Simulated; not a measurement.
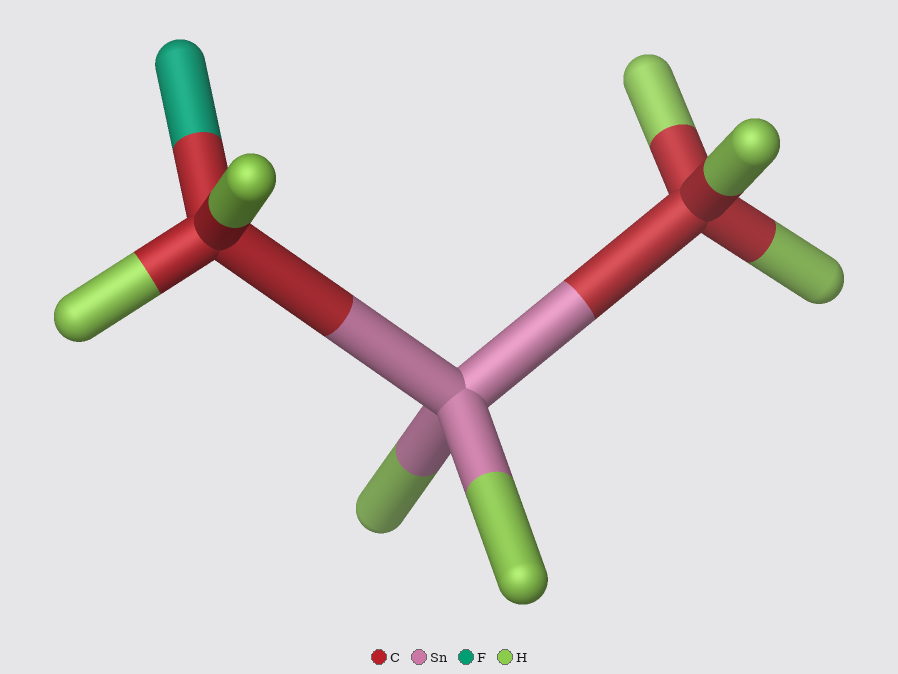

Starting geometry of the run.

Input:

```yaml
crystal:
  periodic: [false, false, false]
  atoms:
    - {symbol: C, position_ang: [0.147132, 1.777158, 0.045318]}
    - {symbol: Sn, position_ang: [-0.802199, -0.099029, -0.334562]}
    - {symbol: C, position_ang: [0.585934, -1.683025, 0.193955]}
    - {symbol: F, position_ang: [1.085509, -1.450712, 1.470538]}
    - {symbol: H, position_ang: [-0.554014, 2.596425, -0.112752]}
    - {symbol: H, position_ang: [0.497935, 1.801003, 1.076996]}
    - {symbol: H, position_ang: [0.999324, 1.905519, -0.622186]}
    - {symbol: H, position_ang: [-2.220005, -0.266541, 0.607489]}
    - {symbol: H, position_ang: [-1.203321, -0.266490, -1.992623]}
    - {symbol: H, position_ang: [1.429338, -1.709514, -0.501429]}
    - {symbol: H, position_ang: [0.099769, -2.661794, 0.189856]}
basis:
  gaussian: {orbitals: def2-SVP}
hamiltonian: {xc: {name: r2SCAN}}
md: {timestep: 0.5 fs, n_steps: 50, ensemble: nvt_langevin, temperature: 1000, initial_velocities: maxwell_boltzmann, friction: 0.01, seed: 443}
```

It was started with:

```sh
dft run in.yaml --threads 4 --pin off --events-out ev --progress --plain --max-ram 10444MiB
```

What the program printed (its end):

```
mean field -10730.51747894 eV, -394.3392439449 hartree, gradient 8.6e-6 eV, S^2 0.000000; 1 other end points of the search recorded, 0 dependent functions left out
the calculation of the forces begins
reference -10730.51749056 eV, -394.3392443722 hartree; 25, 25 occupied and 78, 78 virtual orbitals, 1161 factors
md step    50: t =    25.00 fs  T =   602.6 K  F+E_penalty+E_count = -10730.51747894 eV  E_kin = 0.856831 eV  (28 SCF iters)
Total energy: -10730.51749056 eV, -394.3392443722 hartree
Atom 0 at    -0.098288     1.939401    -0.040310 Å, force     4.160112    -3.089857     2.031477 eV/Å
Atom 1 at    -0.808580    -0.117634    -0.325852 Å, force    -0.628521    -0.141906    -0.653025 eV/Å
Atom 2 at     0.811377    -1.647038    -0.052562 Å, force    -0.434841    -0.171030     0.598480 eV/Å
Atom 3 at     1.195740    -1.536823     1.305702 Å, force    -0.030930    -0.199856    -1.013898 eV/Å
Atom 4 at    -0.615672     2.714060    -0.398850 Å, force    -3.261743     3.217807    -1.437533 eV/Å
Atom 5 at     0.211364     2.169490     1.046943 Å, force    -0.484336    -0.514612    -1.435118 eV/Å
Atom 6 at     0.830393     2.039606    -0.670862 Å, force    -0.239165    -0.369942     0.628533 eV/Å
Atom 7 at    -2.087899    -0.389232     0.852395 Å, force     0.424204    -0.060216    -0.338529 eV/Å
Atom 8 at    -1.508485    -0.379530    -2.005665 Å, force     0.469696     0.255011     1.069950 eV/Å
Atom 9 at     1.667343    -1.496334    -0.725545 Å, force     0.300910     0.461303     0.150233 eV/Å
Atom 10 at     0.509292    -2.705760    -0.279046 Å, force    -0.275386     0.613299     0.399431 eV/Å
Dipole moment:     0.073869     0.087429    -0.277493 e Å
```

The run converged.

The run behind this (11 atoms in its input) took 40 s on 4 threads of Intel Xeon Platinum 8581C. The host was shared, so the time is rough. The program was a development build.
